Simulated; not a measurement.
# 1T-PbSTe monolayer: dipole of the cell against applied field, fitted and tested on a withheld row

System: 1T-PbSTe monolayer, 1 Te, 1 Pb and 1 S in the cell. Cell as run: a = 3.771, b = 3.771, c = 22.048 Å, angles 90.0, 90.0, 120.0°, 3 atoms. From the study “1T-PbSTe monolayer in a perpendicular field”.

Method: plane-wave DFT, PBE-D3(BJ), built-in PAW; response to a field along the normal, atoms held. The program's warnings: xc potential rough in thin density. There is no gap over 0.03 eV, with or without the field. The field series itself is without spin-orbit coupling.

Results; the value marked ? is withheld:

| applied field (V/Å) | dipole of the cell (e·Å) |
| --- | --- |
| -0.3 | -0.1817 |
| -0.1 | -0.0953 |
| 0 | -0.0521 |
| 0.1 | ? |
| 0.5 | 0.1645 |

**Question.** Fit the rows given and predict the dipole of the cell at applied field = 0.1 V/Å.

**Law.** In a weak field the induced dipole is proportional to the field, so the points should lie on a straight line whose intercept is the permanent dipole. In symbols, p = c0 + c1 F, with dipole of the cell in e·Å.

**Fit.** Least squares on 4 rows: the means are 0.025 for F and -0.04115 for the value; the sums about the means are Sxx = 0.3475 and Sxy = 0.150405. So c1 = Sxy/Sxx = 0.43282 and c0 = -0.04115 − c1 × 0.025 = -0.051971.

| applied field (V/Å) | computed | fit | computed − fit |
| --- | --- | --- | --- |
| -0.3 | -0.1817 | -0.18182 | 0.00012 |
| -0.1 | -0.0953 | -0.09525 | -0.00005 |
| 0 | -0.0521 | -0.05197 | -0.00013 |
| 0.5 | 0.1645 | 0.16444 | 0.00006 |

The slope, 0.433 e Å²/V, is the response of the cell; times 14.40 eV Å it is a polarisability volume α of 6.23 Å³. Over the cell's area of 12.31 Å², 4πα/A = 6.36 Å, which in a slab model is d (1 − 1/ε).

**Prediction.** At applied field = 0.1 V/Å the law predicts -0.00869 e·Å. The computed value is -0.0089 e·Å, 0.00021 below the prediction. The row lies between fitted rows, so this is an interpolation. The miss is 2.2 times the rms residual of the fit, 0.00010.

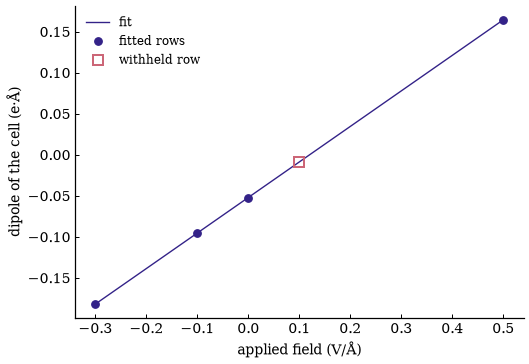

The rows, the fitted law and the withheld row.

Wall times in the study that this comes from, which may hold more runs than are used here (PBE-D3(BJ), TePbS, 3 atoms, k-mesh 18×18×1, cutoff 420 eV), all on 2 threads of AMD EPYC 9R45 (Zen 5), shared host:

| run | runs | wall time |
| --- | --- | --- |
| SCF, bands and DOS | 2 | 11 to 12 s each |
| SCF and bands | 3 | 6.7 to 7.2 s each |

[Hosts, paths, dates, database ids (printed as entryN), source tags and the programs' standing remarks are cut or masked in the printed files.]

[Maps of the electrostatic potential energy from the program leave out the sawtooth potential of an applied field or a dipole correction, so their vacuum need not be flat; planar profiles and work functions include it.]
